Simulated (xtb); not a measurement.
## CH4GaO: frequency calculation (part 1 of 2)

CH4GaO, multiplicity 2, computed with GFN2-xTB (xtb 6.7.1 later snapshot).

The geometry was optimised with GFN2-xTB.

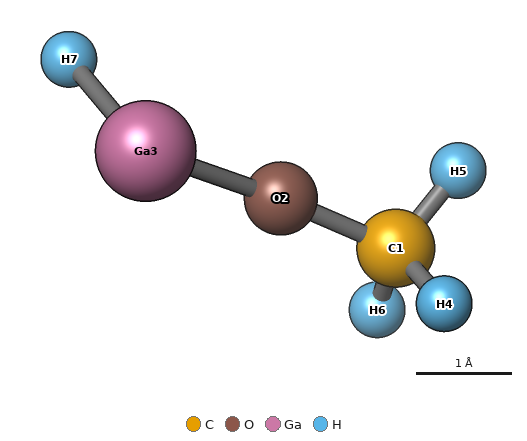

The structure (ball-and-stick view, seen at an oblique angle; atoms are numbered from 1 in the order of the input). Sticks mark near contacts.

## Input (struc.xyz)
```
7
start
C     -0.59172600     0.83576500    -0.09516600
O      0.13532400    -0.36420200    -0.15117800
Ga     0.88519400    -1.89932500    -0.50643100
H     -1.22545200     0.95063800    -0.97892700
H      0.09851100     1.68208000    -0.04683700
H     -1.22719900     0.83961700     0.79431200
H      1.92534800    -2.04467300     0.98432700
```

## File detailed.inp
```
$chrg 0
$spin 1
$end
```

Machine: 1 thread of Arm Neoverse V1, 24 GiB of memory available, shared host.

Command:
```bash
xtb struc.xyz --input detailed.inp --raman --hess --ptb > run.log 2> xtb.err
```

## The program's output
```
* xtb version 6.7.1
   ID    Z sym.   atoms
    1    6 C      1
    2    8 O      2
    3   31 Ga     3
    4    1 H      4-7

           -------------------------------------------------
          |                Calculation Setup                |
           -------------------------------------------------

          program call               : xtb struc.xyz --input detailed.inp --raman --hess --ptb
          coordinate file            : struc.xyz
          omp threads                :                     1

           -------------------------------------------------
          |                 G F N 2 - x T B                 |
           -------------------------------------------------

      * Hamiltonian:
        H0-scaling (s, p, d)           1.850000    2.230000    2.230000
        zeta-weighting                 0.500000
      * Dispersion:
        s8                             2.700000
        a1                             0.520000
        a2                             5.000000
        s9                             5.000000
      * Repulsion:
        kExp                           1.500000    1.000000
        rExp                           1.000000
      * Coulomb:
        alpha                          2.000000
        third order                    shell-resolved
        anisotropic                    true
        a3                             3.000000
        a5                             4.000000
        cn-shift                       1.200000
        cn-exp                         4.000000
        max-rad                        5.000000

          ...................................................
          :                      SETUP                      :
          :.................................................:
          :  # basis functions                  22          :
          :  # atomic orbitals                  21          :
          :  # shells                           11          :
          :  # electrons                        17          :
          :  max. iterations                   250          :
          :  Hamiltonian                  GFN2-xTB          :
          :  restarted?                      false          :
          :  GBSA solvation                  false          :
          :  PC potential                    false          :
          :  electronic temp.          300.0000000     K    :
          :  accuracy                    1.0000000          :
          :  -> integral cutoff          0.2500000E+02      :
          :  -> integral neglect         0.1000000E-07      :
          :  -> SCF convergence          0.1000000E-05 Eh   :
          :  -> wf. convergence          0.1000000E-03 e    :
          :  Broyden damping             0.4000000          :
          :  net charge                          0          :
          :  unpaired electrons                  1          :
          ...................................................

 iter      E             dE          RMSdq      gap      omega  full diag
   1     -9.4564997 -0.945650E+01  0.822E+00    5.50       0.0  T
   2     -9.4883715 -0.318718E-01  0.444E+00    5.35       1.0  T
   3     -9.4888735 -0.501947E-03  0.176E+00    5.31       1.0  T
   4     -9.4895827 -0.709205E-03  0.522E-01    5.29       1.0  T
   5     -9.4896107 -0.280485E-04  0.184E-01    5.30       1.0  T
   6     -9.4896145 -0.375651E-05  0.198E-02    5.31       1.9  T
   7     -9.4896147 -0.175960E-06  0.110E-02    5.31       3.4  T
   8     -9.4896147 -0.306637E-07  0.288E-03    5.31      13.1  T
   9     -9.4896147  0.680394E-09  0.206E-03    5.31      18.3  T
  10     -9.4896147 -0.210756E-08  0.382E-04    5.31      98.8  T
  11     -9.4896147 -0.705960E-10  0.138E-04    5.31     274.4  T

   *** convergence criteria satisfied after 11 iterations ***

         #    Occupation            Energy/Eh            Energy/eV
      -------------------------------------------------------------
         1        2.0000           -0.6668804             -18.1467
       ...           ...                  ...                  ...
         3        2.0000           -0.5369916             -14.6123
         4        2.0000           -0.5153038             -14.0221
         5        2.0000           -0.5150481             -14.0152
         6        2.0000           -0.4600305             -12.5181
         7        2.0000           -0.4154252             -11.3043
         8        2.0000           -0.4121309             -11.2147
         9        1.0000           -0.3513373              -9.5604 (HOMO)
        10                         -0.1562587              -4.2520 (LUMO)
        11                         -0.1057816              -2.8785
        12                         -0.0879534              -2.3933
        13                         -0.0348726              -0.9489
        14                          0.0503943               1.3713
       ...                                ...                  ...
        21                          0.8619821              23.4557
      -------------------------------------------------------------
                  HL-Gap            0.1950787 Eh            5.3084 eV
             Fermi-level           -0.3177661 Eh           -8.6469 eV

 SCC (total)                   0 d,  0 h,  0 min,  0.003 sec
 SCC setup                      ...        0 min,  0.000 sec (  2.093%)
 Dispersion                     ...        0 min,  0.000 sec (  0.914%)
 classical contributions        ...        0 min,  0.000 sec (  0.235%)
 integral evaluation            ...        0 min,  0.000 sec ( 12.657%)
 iterations                     ...        0 min,  0.002 sec ( 58.375%)
 molecular gradient             ...        0 min,  0.001 sec ( 20.855%)
 printout                       ...        0 min,  0.000 sec (  4.407%)

         :::::::::::::::::::::::::::::::::::::::::::::::::::::
         ::                     SUMMARY                     ::
         :::::::::::::::::::::::::::::::::::::::::::::::::::::
         :: total energy              -9.427358727265 Eh    ::
         :: gradient norm              0.000033836774 Eh/a0 ::
         :: HOMO-LUMO gap              5.308360695540 eV    ::
         ::.................................................::
         :: SCC energy                -9.489614427055 Eh    ::
         :: -> isotropic ES            0.029766025034 Eh    ::
         :: -> anisotropic ES          0.003788367669 Eh    ::
         :: -> anisotropic XC          0.001537228772 Eh    ::
         :: -> dispersion             -0.002639408032 Eh    ::
         :: repulsion energy           0.062255699789 Eh    ::
         :: add. restraining           0.000000000000 Eh    ::
         :: total charge               0.000000000000 e     ::
         :::::::::::::::::::::::::::::::::::::::::::::::::::::

           -------------------------------------------------
          |                Numerical Hessian                |
           -------------------------------------------------
step length          :   0.00500
SCC accuracy         :   0.30000
Hessian scale factor :   1.00000
frozen atoms in %    :   0.00000    0
RMS gradient         :   0.00003
estimated CPU  time      0.00 min
Hessian matrix computed using GFN2-xTB.

           -------------------------------------------------
          |                      P T B                      |
           -------------------------------------------------

                              @@@ @

Calculating vibrational intensities using PTB ...
estimated CPU  time      0.01 min
... done.

writing file <hessian>, containing the non-mass-weighted Hessian matrix in atomic units (Eₕ/Bohr²).

 projected vibrational frequencies (cm⁻¹)
eigval :       -0.00    -0.00    -0.00     0.00     0.00     0.00
eigval :      -42.43   175.60   191.05   261.40   404.28   657.87
eigval :     1086.73  1124.06  1127.84  1404.60  1474.21  1476.15
eigval :     2929.46  2939.05  2948.95
           -------------------------------------------------
          |                Property Printout                |
           -------------------------------------------------

    * Orbital Energies and Occupations

         #    Occupation            Energy/Eh            Energy/eV
      -------------------------------------------------------------
         1        2.0000           -0.6668797             -18.1467
         2        2.0000           -0.6072188             -16.5233
         3        2.0000           -0.5369915             -14.6123
         4        2.0000           -0.5153034             -14.0221
         5        2.0000           -0.5150478             -14.0152
         6        2.0000           -0.4600304             -12.5181
         7        2.0000           -0.4154247             -11.3043
         8        2.0000           -0.4121304             -11.2146
         9        1.0000           -0.3513372              -9.5604 (HOMO)
        10                         -0.1562587              -4.2520 (LUMO)
        11                         -0.1057816              -2.8785
        12                         -0.0879534              -2.3933
        13                         -0.0348726              -0.9489
        14                          0.0503945               1.3713
        15                          0.0579783               1.5777
        16                          0.1246353               3.3915
        17                          0.1547043               4.2097
        18                          0.2330022               6.3403
        19                          0.2346177               6.3843
        20                          0.4287857              11.6679
        21                          0.8619823              23.4557
      -------------------------------------------------------------
                  HL-Gap            0.1950785 Eh            5.3084 eV
             Fermi-level           -0.3177659 Eh           -8.6468 eV

     #   Z          covCN         q      C6AA      α(0)
     1   6          3.626     0.050    20.156     6.468
     2   8          1.608    -0.386    20.611     6.127
     3  31          1.410     0.254   242.860    36.820
     4   1          0.924     0.041     2.440     2.443
     5   1          0.924     0.042     2.425     2.435
     6   1          0.924     0.042     2.425     2.435
     7   1          0.650    -0.042     4.372     3.361

 Mol. C6AA /au·bohr⁶  :        941.041569
Molecule has the following symmetry elements: (sigma)
It seems to be the Cs point group
 Mol. C8AA /au·bohr⁸  :      52410.949540
 Mol. α(0) /au        :         60.090563

Wiberg/Mayer (AO) data.
largest (>0.10) Wiberg bond orders for each atom

 ---------------------------------------------------------------------------
     #   Z sym  total        # sym  WBO       # sym  WBO       # sym  WBO
```
